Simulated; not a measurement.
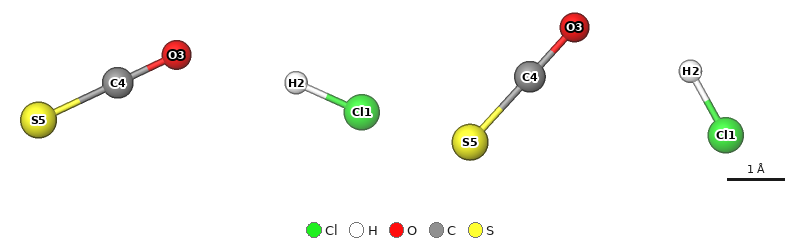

Two geometries of CHClOS, drawn at one scale. One is the start of a relaxation, the other its converged end. A ball-and-stick model, seen face on.

Theory: RKS PBE0-D4/def2-TZVP. Settings: force threshold 0.005 eV/Å; at most 200 steps.

Which one is relaxed?

Answer. The left one is the relaxed one. Over 24 accepted moves (28 points after the start) the energy falls by 0.047 eV. Largest force component: 1.3 eV/Å at the start, 0.0024 eV/Å at the end. The line search rejected the trial steps at points 2, 9, 14, 16 of the run, counted from 0. The largest move after the best rigid fit is that of Cl1, 0.76 Å. Largest moves by element: Cl 0.76 Å, S 0.69 Å, O 0.49 Å, C 0.24 Å, H 0.23 Å. Near-neighbour distances that change, for instance: O3–C4 1.177 → 1.155 Å, Cl1–H2 1.299 → 1.282 Å, C4–S5 1.570 → 1.553 Å.

Limits of the set-up: the start holds two separate molecules, 2.2 Å apart at their closest, whose relative position is a soft coordinate.

The PBE0-D4/def2-TZVP relaxation behind this (5 atoms in its input) took 76 s (wall time) on 2 threads of Arm Neoverse V1. The command was `dft run in.yaml --threads 2 --pin off --events-out ev --progress --plain --max-ram 5222MiB`. The host was shared, so the time is rough. The program was a development build.
